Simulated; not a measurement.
## Electronic structure of F2SeSi in real space

Input file:

```
crystal:
  periodic: [false, false, false]
  atoms:
    - {symbol: F, position_ang: [-2.065929, -1.331110, 0.590729]}
    - {symbol: F, position_ang: [1.240062, 1.236114, -0.086951]}
    - {symbol: Se, position_ang: [-0.803005, -0.867269, -0.571270]}
    - {symbol: Si, position_ang: [0.028312, 0.709024, 0.884843]}
basis:
  gaussian:
    orbitals: def2-TZVPD
total_charge: 0
hamiltonian:
  xc: {name: PBE0}
output: {forces: true, orbitals: {seedname: orbitals}}
```

Launched as:

```sh
dft run input.yaml --threads 1 --pin off --max-ram 2610MiB --events-out events.jsonl --progress --plain --runs-dir runs
```

Geometry: PBE0-D3(BJ)/def2-SVP.

Method: isolated molecule in a Gaussian basis; Kohn-Sham density functional theory, functional PBE0.

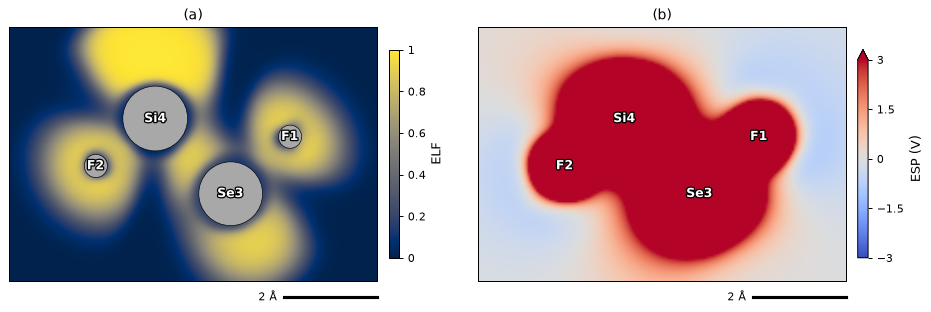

Figure 1. (a) ELF; (b) molecular electrostatic potential on the molecular plane. Grey discs cover the atomic cores in the ELF map.

What do the fields say about this system?

The plane passes through F, Se and Si nuclei.
Si–F (1.64 Å): the ELF peaks at about 0.85 in the valence shell of F, 0.6 Å from its nucleus, and is about 0.55 at the midpoint.
Se–F (1.78 Å): the ELF peaks at about 0.75 in the valence shell of F, 0.6 Å from its nucleus, and is about 0.45 at the midpoint.
Si–Se (2.30 Å): the ELF peaks at about 0.90 between the atoms: a covalent bond.
The ELF also peaks beside Se3, F2, F1 and Si4, away from the bonds: lone-pair regions.
In this plane, outside the dense part of the molecule, the potential is most negative (−0.8 V) near F1.

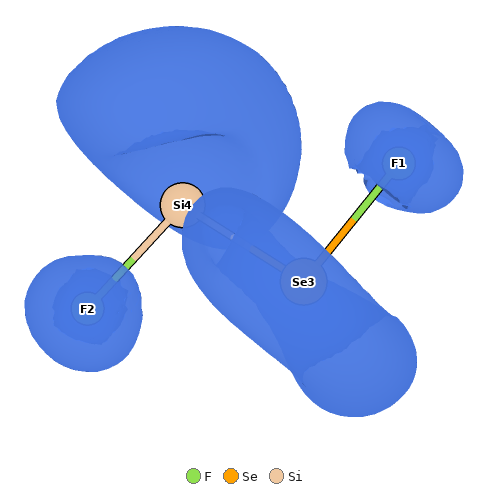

Figure 2. Isosurface of the ELF at 0.8 (blue), seen at an oblique angle. Only the valence region is drawn (cores and ρ < 0.01 e/Å³ removed).

Describe the localisation domains.

At this value the surface marks out one region on Se in which the atom's valence shell and bonds are merged, one lobe on Si, pointing away from the bonds (lone pairs) and two regions wrapped around F (its lone pairs, merged into a ring or cap).

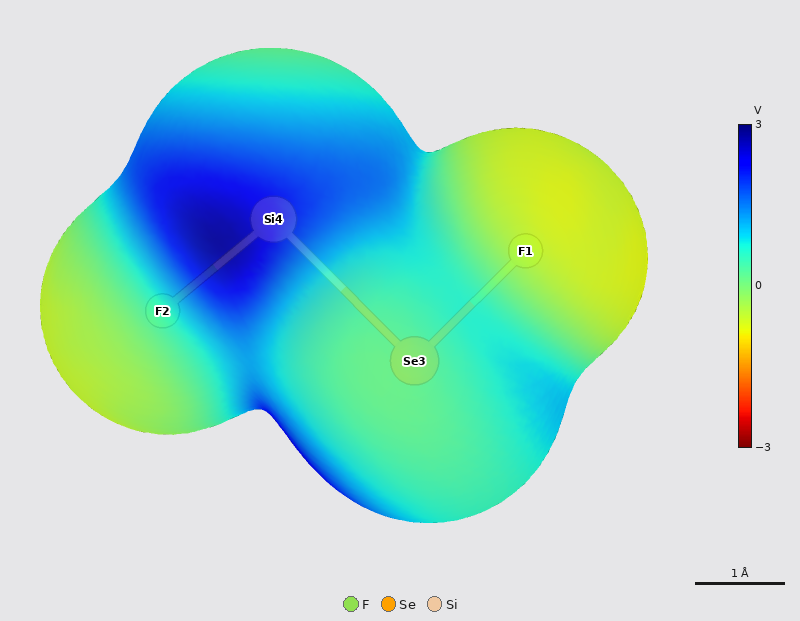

Figure 3. The molecular electrostatic potential painted on the density surface at 0.004 e/bohr³, seen at a tilt; the colour scale runs from red (negative) to blue (positive).

Describe the electrostatic potential map.

The most negative region (about −0.8 V) lies over F1, the most positive (about +2.8 V) over Se3 and Si4.

What dipole moment does the calculation give?

Its dipole moment is 0.82 D.

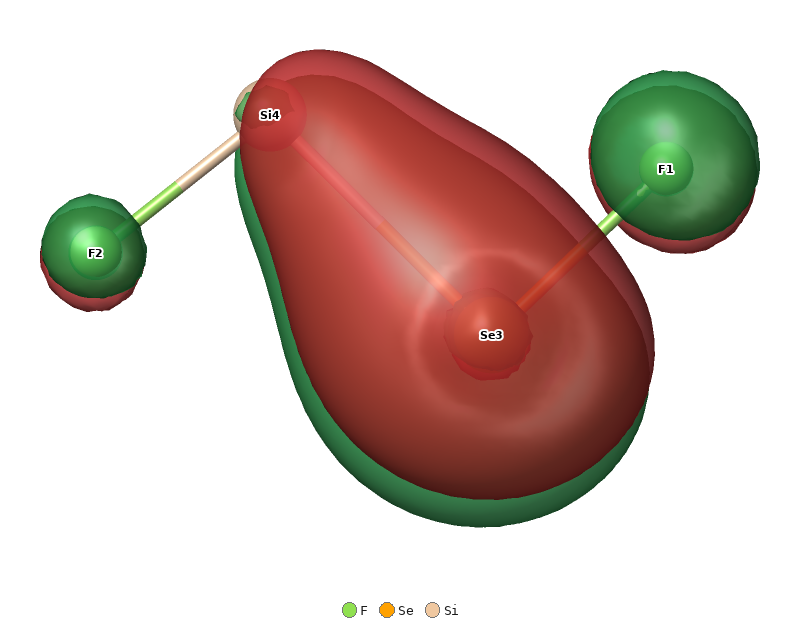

Figure 4. The HOMO−1 at ±0.1 Å⁻³ᐟ² (green and red are the two phases), seen across its widest extent.

Where does this orbital lie, and at what energy?

It lies mainly on Se3 (about 75 %) and F1 (about 10 %); it changes sign across the molecular plane (π type). Its energy is −7.79 eV.

Cost: the run behind this (4 atoms in its input) took 6.6 s of wall time on one thread of Arm Neoverse V2. The host was shared, so the time is rough. The program was a development build.
